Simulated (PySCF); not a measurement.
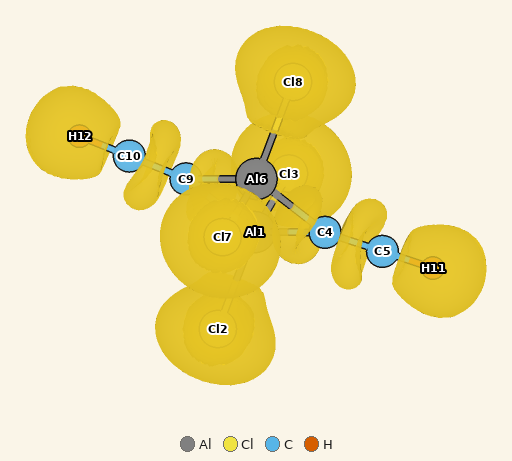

Figure 1: C4H2Al2Cl4 ((Cl2Al-mu-CCH)2). Isosurface of the ELF at 0.8 (yellow), seen at an oblique angle. Only the valence region is drawn (cores and ρ < 0.01 e/Å³ removed).

Geometry: PBE0-D3(BJ)/def2-SVP.

Method: PBE0/pcSseg-1 Al:pcSseg-2, SCF density, gas phase, non-relativistic (PySCF).

```yaml
atoms:
  - { symbol: Al, position_ang: [-0.5122, 1.1774, 0.5985] }
  - { symbol: Cl, position_ang: [0.6965, 2.3203, 1.8756] }
  - { symbol: Cl, position_ang: [-2.4813, 1.7500, 0.1552] }
  - { symbol: C, position_ang: [-0.4952, -0.7912, 1.1863] }
  - { symbol: C, position_ang: [-0.9166, -1.5029, 2.0926] }
  - { symbol: Al, position_ang: [0.5291, -1.1463, -0.5605] }
  - { symbol: Cl, position_ang: [2.4935, -1.7345, -0.1175] }
  - { symbol: Cl, position_ang: [-0.6785, -2.2875, -1.8401] }
  - { symbol: C, position_ang: [0.5116, 0.8276, -1.1449] }
  - { symbol: C, position_ang: [0.9380, 1.4459, -2.1151] }
  - { symbol: H, position_ang: [-1.2829, -2.1349, 2.8871] }
  - { symbol: H, position_ang: [1.3136, 1.9933, -2.9661] }
```

> Identify the bonds, lone pairs and shells in this picture.

The ELF exceeds this value in two regions between bonded C–C atoms (shared pairs), two regions around hydrogen nuclei, two regions on C in which the atom's valence shell and bonds are merged and four regions on Cl in which the atom's valence shell and bonds are merged.

Values along some short contacts:
C–C (1.23 Å): the ELF peaks at about 0.85 between the atoms (a short, multiple covalent bond). C–Al (2.05 Å): the ELF peaks at about 0.95 between the atoms; a polar covalent bond.

Time and hardware: the PBE0/pcSseg-1 Al:pcSseg-2 NMR shielding run behind this (12 atoms in its input) needed 82 s of wall time on one thread of Arm Neoverse V1, with a peak memory of 1.5 GiB. The host was shared, so the time is rough.
